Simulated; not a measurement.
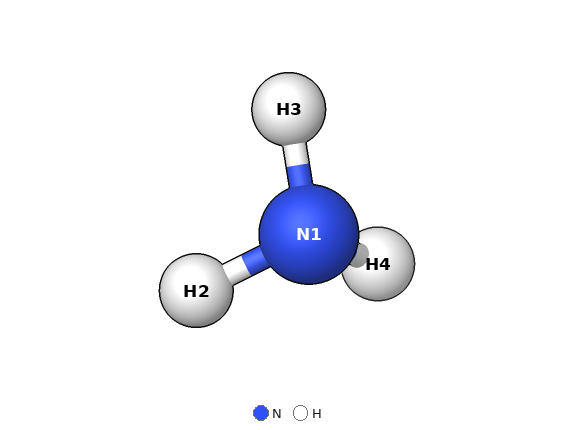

The computed structure is the end point of a PBE0-D4/def2-TZVP optimisation. No frequency run is at hand to confirm it as a minimum.

List the bonds and their lengths.

| bond | length (Å) |
| --- | --- |
| N1–H2 | 1.013 |
| N1–H3 | 1.013 |
| N1–H4 | 1.013 |

Timing: the PBE0-D4/def2-TZVP relaxation behind this (4 atoms in its input) took 1 s on 2 threads (processor not recorded). The program was a development build.
